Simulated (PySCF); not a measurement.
**C3H5O3S (doublet): density, localisation and related maps**

The calculation's input:

```
{"job": {"kind": "epr", "basis": "pcH-1"}, "charge": 0, "multiplicity": 2}
C     -1.656803     0.654608     0.484984
S     -1.045168    -1.052851     0.100874
O     -1.940430    -1.614794    -0.904980
C      0.468684    -0.670229    -0.665243
C      1.476823    -0.029793     0.112373
O      1.310563     0.426867     1.232678
O      2.661936     0.072353    -0.526901
H     -1.826195     1.178543    -0.448736
H     -0.889887     1.126954     1.087416
H     -2.582538     0.547444     1.038783
H      0.731536    -1.186466    -1.572457
H      3.292678     0.546678     0.035183
```

Launched as:

```sh
OMP_NUM_THREADS=1 python probes_run.py task.json out
```

Geometry: GFN2-xTB.

These are results of UKS B3LYP, pcH-1 on C H O S, non-relativistic, mean-field spin-orbit, GIAO in PySCF 2.14.0, density-fitted response routines, not measurements.

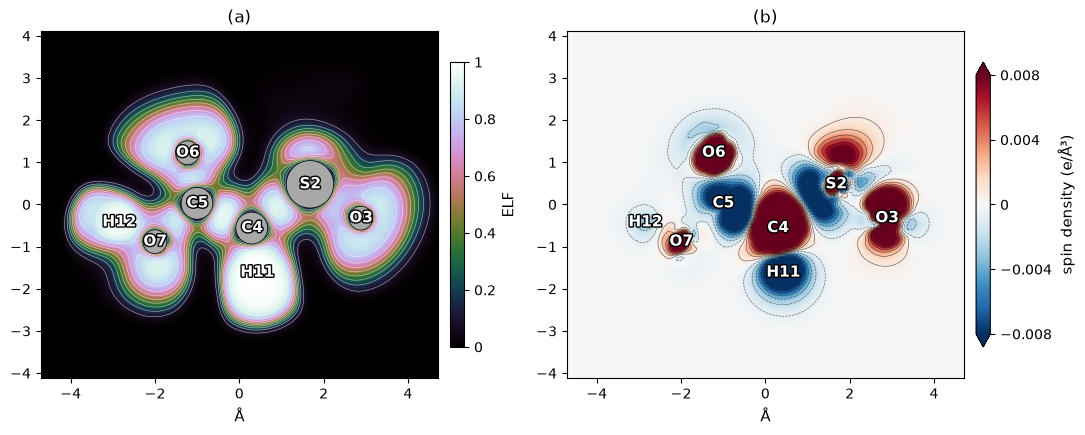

Figure 1. (a) electron localisation function; (b) spin density (α minus β) on the plane of atoms O6, C5 and O7. Grey discs cover the atomic cores in the ELF map.

### Read the bonding off the picture.

- The plane passes through S, O, C and H nuclei.
- C–O (1.22 Å): the ELF peaks at about 0.85 between the atoms; a short, multiple covalent bond.
- C–C (1.43 Å): the ELF peaks at about 0.95 between the atoms (a covalent bond).
- S–O (1.46 Å): the ELF peaks at about 0.80 between the atoms: a short, strongly polar bond.
- C–S (1.74 Å): the ELF peaks at about 0.95 between the atoms: a shared electron pair.
- O–H (0.97 Å): the ELF climbs to about 1 towards the hydrogen, as it does in any bond to H: a covalent bond by its length.
- The ELF also peaks beside O7, O3 and O6, away from the bonds: non-bonding electrons, paired or unpaired.
- The unpaired spin (1 electron) lies mostly on C4 (about 0.5), S2 (about 0.2), O6 (about 0.1) and C1 (about 0.1), in electrons by Hirshfeld's partition.

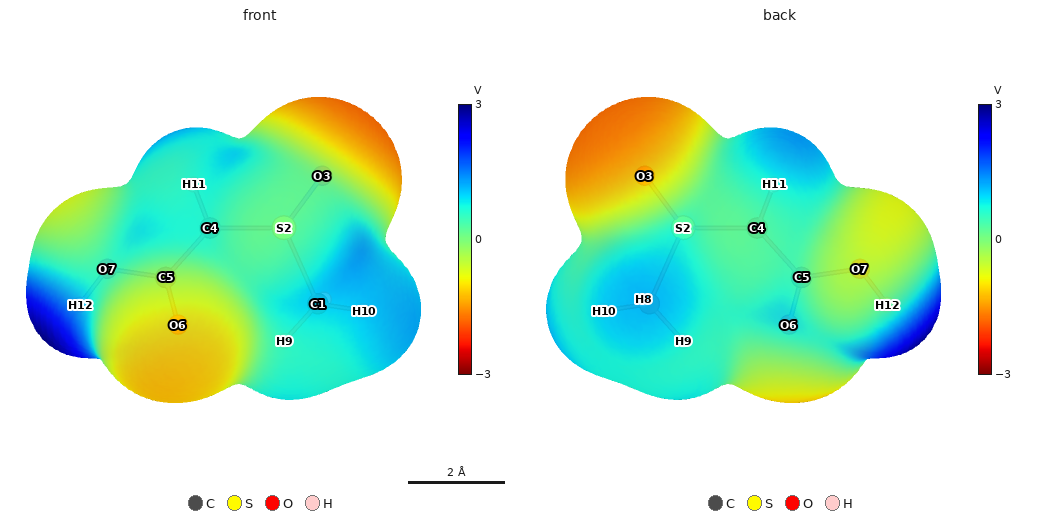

Figure 2. The electrostatic potential painted on the density surface at 0.002 e/bohr³, seen from the front and from behind; red is negative and blue positive.

### Describe the electrostatic potential map.

The most negative region (about −1.8 V) lies over O3, the most positive (about +2.9 V) over H12. O3 is a likely acceptor of a hydrogen bond.

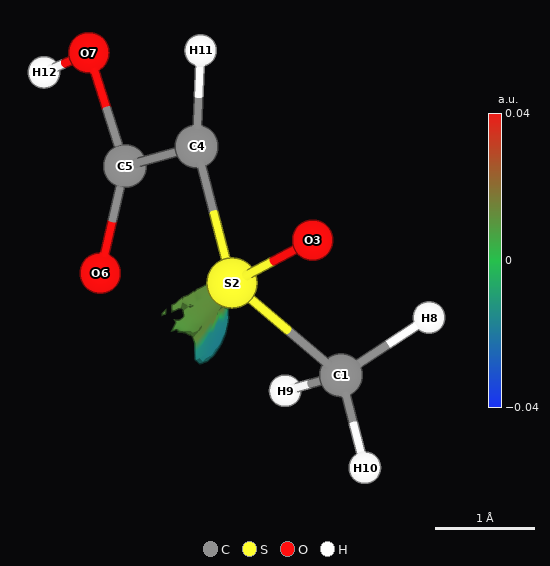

Figure 3. Non-covalent interaction (NCI) plot: the surface where the reduced density gradient is 0.4, for densities under 0.05 a.u., coloured by sign(λ₂)ρ; seen at an oblique angle.

### Which non-covalent interactions does the plot reveal?

Between H9 and C1 on one side and O6 on the other: a weak contact, attractive (blue-green) on one side and crowded (olive to red) on the other.

The PySCF run behind this (12 atoms in its input) took 57 s of wall time on one thread of Arm Neoverse V1, with a peak memory of 0.9 GiB. The host was shared with other jobs, which can slow a run.
